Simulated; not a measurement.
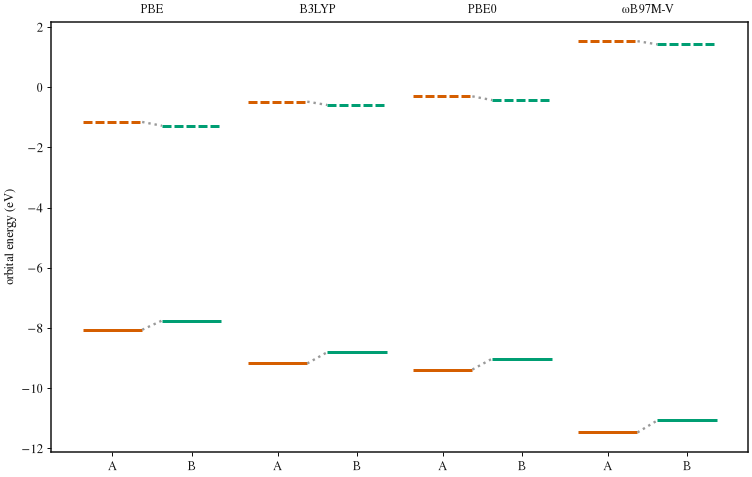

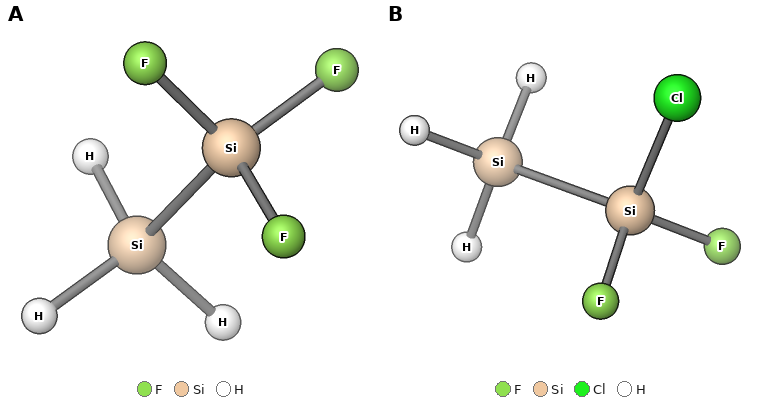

One change: A, Si₂H₃F₃ (SMILES F[Si](F)(F)[SiH3]), becomes B, Si₂H₃ClF₂ (SMILES F[Si](F)([SiH3])Cl). F on Si is replaced by Cl. HOMO (solid) and LUMO (dashed) computed in def2-TZVPP at PBE0-D4/def2-TZVP geometries, both minima by their frequencies, gas phase. Empty levels above zero depend strongly on the basis.

What does the change do to HOMO and LUMO?

PBE: the HOMO rises by 0.30 eV, the LUMO falls by 0.13 eV, and the separation goes from 6.90 to 6.47 eV. B3LYP: the HOMO rises by 0.37 eV, the LUMO falls by 0.11 eV, and the separation goes from 8.70 to 8.22 eV. PBE0: the HOMO rises by 0.36 eV, the LUMO falls by 0.12 eV, and the separation goes from 9.08 to 8.59 eV. ωB97M-V: the HOMO rises by 0.40 eV, the LUMO falls by 0.10 eV, and the separation goes from 13.00 to 12.50 eV.

Do the functionals agree on the effect?

They agree on the direction for both levels; the HOMO shift lies between 0.30 and 0.40 eV and the LUMO shift between −0.13 and −0.10 eV, while the separations themselves differ by up to 6.1 eV between functionals.
